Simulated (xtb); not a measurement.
Single-point calculation, with input and output: C₂H₆Ge

The run: single-point calculation of C₂H₆Ge. Method and program: GFN2-xTB (xtb 6.7.1).

The geometry comes from this level: GFN2-xTB.

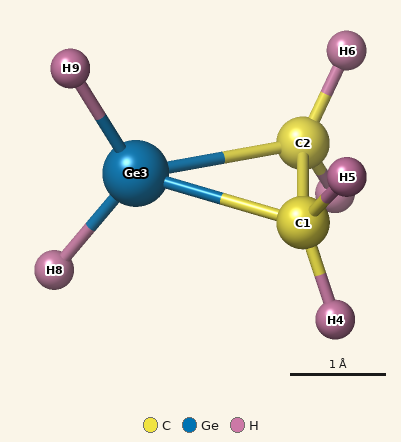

The input geometry (ball-and-stick view, seen at an oblique angle; atoms are numbered from 1 in the order of the input). Sticks mark near contacts.

**The input (geom.xyz)**
```
9
C2H6Ge
C     -0.25375    -0.41786    -0.83686
C      0.94726     0.18999    -0.07117
Ge    -0.70326     0.23050     0.92087
H     -0.55877     0.12832    -1.71973
H     -0.18475    -1.47927    -1.03257
H      1.72925    -0.51100     0.18819
H      1.35453     1.09576    -0.50011
H     -1.43034     1.51427     1.03938
H     -0.90017    -0.75072     2.01200
```

**File input.inp**
```
$chrg 0
$spin 0
$scc
   broydamp=0.4
$end
```

Command:
```bash
xtb geom.xyz --input input.inp --gfn 2 --parallel 1 > xtb.out 2> xtb.err
```

**Output**
```
* xtb version 6.7.1
   ID    Z sym.   atoms
    1    6 C      1, 2
    2   32 Ge     3
    3    1 H      4-9

           -------------------------------------------------
          |                Calculation Setup                |
           -------------------------------------------------

          program call               : xtb geom.xyz --input input.inp --gfn 2 --parallel 1
          coordinate file            : geom.xyz
          omp threads                :                     1

           -------------------------------------------------
          |                 G F N 2 - x T B                 |
           -------------------------------------------------

      * Hamiltonian:
        H0-scaling (s, p, d)           1.850000    2.230000    2.230000
        zeta-weighting                 0.500000
      * Dispersion:
        s8                             2.700000
        a1                             0.520000
        a2                             5.000000
        s9                             5.000000
      * Repulsion:
        kExp                           1.500000    1.000000
        rExp                           1.000000
      * Coulomb:
        alpha                          2.000000
        third order                    shell-resolved
        anisotropic                    true
        a3                             3.000000
        a5                             4.000000
        cn-shift                       1.200000
        cn-exp                         4.000000
        max-rad                        5.000000

          ...................................................
          :                      SETUP                      :
          :.................................................:
          :  # basis functions                  24          :
          :  # atomic orbitals                  23          :
          :  # shells                           13          :
          :  # electrons                        18          :
          :  max. iterations                   250          :
          :  Hamiltonian                  GFN2-xTB          :
          :  restarted?                      false          :
          :  GBSA solvation                  false          :
          :  PC potential                    false          :
          :  electronic temp.          300.0000000     K    :
          :  accuracy                    1.0000000          :
          :  -> integral cutoff          0.2500000E+02      :
          :  -> integral neglect         0.1000000E-07      :
          :  -> SCF convergence          0.1000000E-05 Eh   :
          :  -> wf. convergence          0.1000000E-03 e    :
          :  Broyden damping             0.4000000          :
          :  net charge                          0          :
          :  unpaired electrons                  0          :
          ...................................................

 iter      E             dE          RMSdq      gap      omega  full diag
   1     -9.2044416 -0.920444E+01  0.336E+00    5.42       0.0  T
   2     -9.1287372  0.757044E-01  0.779E+00    6.19       1.0  T
   3     -9.2698324 -0.141095E+00  0.434E+00    5.74       1.0  T
   4     -9.2940001 -0.241677E-01  0.158E+00    5.57       1.0  T
   5     -9.3018196 -0.781955E-02  0.222E-01    5.46       1.0  T
   6     -9.3018754 -0.558073E-04  0.114E-01    5.47       1.0  T
   7     -9.3018781 -0.272500E-05  0.239E-02    5.48       1.4  T
   8     -9.3018792 -0.105506E-05  0.519E-03    5.47       6.4  T
   9     -9.3018792 -0.371514E-07  0.156E-03    5.47      21.3  T
  10     -9.3018792 -0.896989E-10  0.100E-03    5.47      33.2  T
  11     -9.3018792 -0.139028E-08  0.186E-04    5.47     178.8  T
  12     -9.3018792 -0.832721E-10  0.443E-05    5.47     751.9  T

   *** convergence criteria satisfied after 12 iterations ***

         #    Occupation            Energy/Eh            Energy/eV
      -------------------------------------------------------------
         1        2.0000           -0.6302493             -17.1500
       ...           ...                  ...                  ...
         3        2.0000           -0.5480876             -14.9142
         4        2.0000           -0.4959097             -13.4944
         5        2.0000           -0.4740105             -12.8985
         6        2.0000           -0.4430124             -12.0550
         7        2.0000           -0.4389935             -11.9456
         8        2.0000           -0.4117980             -11.2056
         9        2.0000           -0.3600247              -9.7968 (HOMO)
        10                         -0.1588393              -4.3222 (LUMO)
        11                         -0.1438880              -3.9154
        12                         -0.0671117              -1.8262
        13                         -0.0184024              -0.5008
        14                          0.0252442               0.6869
       ...                                ...                  ...
        23                          1.2064762              32.8299
      -------------------------------------------------------------
                  HL-Gap            0.2011854 Eh            5.4745 eV
             Fermi-level           -0.2594320 Eh           -7.0595 eV

 SCC (total)                   0 d,  0 h,  0 min,  0.009 sec
 SCC setup                      ...        0 min,  0.000 sec (  1.480%)
 Dispersion                     ...        0 min,  0.000 sec (  0.799%)
 classical contributions        ...        0 min,  0.000 sec (  0.293%)
 integral evaluation            ...        0 min,  0.001 sec ( 11.963%)
 iterations                     ...        0 min,  0.005 sec ( 57.000%)
 molecular gradient             ...        0 min,  0.002 sec ( 25.766%)
 printout                       ...        0 min,  0.000 sec (  2.348%)

         :::::::::::::::::::::::::::::::::::::::::::::::::::::
         ::                     SUMMARY                     ::
         :::::::::::::::::::::::::::::::::::::::::::::::::::::
         :: total energy              -9.184932462386 Eh    ::
         :: gradient norm              0.000951288813 Eh/a0 ::
         :: HOMO-LUMO gap              5.474532360795 eV    ::
         ::.................................................::
         :: SCC energy                -9.301877581380 Eh    ::
         :: -> isotropic ES            0.002302351155 Eh    ::
         :: -> anisotropic ES          0.001885341809 Eh    ::
         :: -> anisotropic XC          0.005678899445 Eh    ::
         :: -> dispersion             -0.003785522717 Eh    ::
         :: repulsion energy           0.116945118995 Eh    ::
         :: add. restraining           0.000000000000 Eh    ::
         :: total charge              -0.000000000000 e     ::
         :::::::::::::::::::::::::::::::::::::::::::::::::::::

           -------------------------------------------------
          |                Property Printout                |
           -------------------------------------------------

    * Orbital Energies and Occupations

         #    Occupation            Energy/Eh            Energy/eV
      -------------------------------------------------------------
         1        2.0000           -0.6302493             -17.1500
         2        2.0000           -0.5705931             -15.5266
         3        2.0000           -0.5480876             -14.9142
         4        2.0000           -0.4959097             -13.4944
         5        2.0000           -0.4740105             -12.8985
         6        2.0000           -0.4430124             -12.0550
         7        2.0000           -0.4389935             -11.9456
         8        2.0000           -0.4117980             -11.2056
         9        2.0000           -0.3600247              -9.7968 (HOMO)
        10                         -0.1588393              -4.3222 (LUMO)
        11                         -0.1438880              -3.9154
        12                         -0.0671117              -1.8262
        13                         -0.0184024              -0.5008
        14                          0.0252442               0.6869
        15                          0.0854724               2.3258
        16                          0.1681320               4.5751
        17                          0.1874084               5.0996
        18                          0.1879910               5.1155
        19                          0.3345666               9.1040
        20                          0.3427845               9.3276
       ...                                ...                  ...
        23                          1.2064762              32.8299
      -------------------------------------------------------------
                  HL-Gap            0.2011854 Eh            5.4745 eV
             Fermi-level           -0.2594320 Eh           -7.0595 eV

     #   Z          covCN         q      C6AA      α(0)
     1   6 C        3.717    -0.099    22.522     6.780
     2   6 C        3.717    -0.099    22.521     6.779
     3  32 Ge       3.670     0.047   171.135    23.495
     4   1 H        0.925     0.026     2.647     2.544
     5   1 H        0.925     0.026     2.646     2.544
     6   1 H        0.925     0.026     2.646     2.544
     7   1 H        0.925     0.026     2.647     2.544
     8   1 H        0.942     0.024     2.673     2.556
     9   1 H        0.942     0.024     2.675     2.557

 Mol. C6AA /au·bohr⁶  :       1036.854346
 Mol. C8AA /au·bohr⁸  :      43920.784862
 Mol. α(0) /au        :         52.342690

Wiberg/Mayer (AO) data.
largest (>0.10) Wiberg bond orders for each atom

 ---------------------------------------------------------------------------
     #   Z sym  total        # sym  WBO       # sym  WBO       # sym  WBO
 ---------------------------------------------------------------------------
     1   6 C    3.959 --     2 C    0.981     5 H    0.973     4 H    0.973
                             3 Ge   0.941
     2   6 C    3.959 --     1 C    0.981     7 H    0.973     6 H    0.973
                             3 Ge   0.941
     3  32 Ge   3.619 --     2 C    0.941     1 C    0.941     9 H    0.833
                             8 H    0.833
     4   1 H    0.999 --     1 C    0.973
     5   1 H    0.999 --     1 C    0.973
     6   1 H    0.999 --     2 C    0.973
     7   1 H    0.999 --     2 C    0.973
     8   1 H    0.999 --     3 Ge   0.833
     9   1 H    0.999 --     3 Ge   0.833
 ---------------------------------------------------------------------------

Topologies differ in total number of bonds
Writing topology from bond orders to xtbtopo.mol

molecular dipole:
                 x           y           z       tot (Debye)
 q only:       -0.183       0.060       0.240
   full:       -0.010       0.004       0.013       0.044
molecular quadrupole (traceless):
                xx          xy          yy          xz          yz          zz
 q only:       -0.158      -0.273      -0.079      -0.551      -0.023       0.236
  q+dip:       -1.032      -0.907       1.226      -0.530      -1.005      -0.193
   full:       -0.713      -0.680       0.742      -0.554      -0.642      -0.029

           -------------------------------------------------
          | TOTAL ENERGY               -9.184932462386 Eh   |
          | GRADIENT NORM               0.000951288813 Eh/α |
          | HOMO-LUMO GAP               5.474532360795 eV   |
           -------------------------------------------------

------------------------------------------------------------------------
------------------------------------------------------------------------
 total:
 *  cpu-time:     0 d,  0 h,  0 min,  0.028 sec
 * ratio c/w:     0.985 speedup
 SCF:
 *  cpu-time:     0 d,  0 h,  0 min,  0.009 sec
 * ratio c/w:     0.991 speedup
```

**Standard error**
```
normal termination of xtb
```

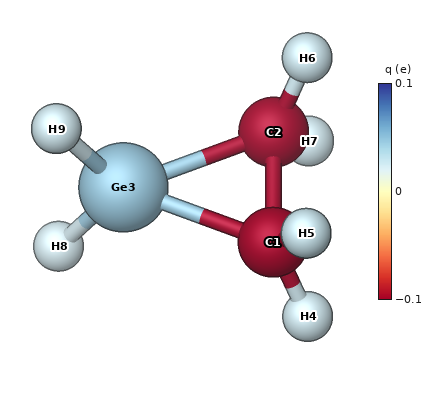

Mulliken charges, as the colour of each atom (ball-and-stick view, seen at a tilt; atoms are numbered from 1 in the order of the input). By element: C −0.10, Ge +0.05 and H +0.02 to +0.03 e.

**Summary**

- outcome: converged
- electrons treated: 18
- total energy: −9.184932 hartree
- dispersion energy: −0.003786 hartree
- basis functions: 24
- HOMO: −9.80 eV
- LUMO: −4.32 eV
- dipole moment: 0.04 D
- hardware: 1 thread of Intel Xeon @ 2.50GHz (Skylake/Cascade Lake), 189 GiB of memory available, shared host
- peak memory: 0.072 GiB

**Remarks**

Settings noted for this run: method = gfn2-xtb; task = energy; x = {"broyden_damping": 0.4}.
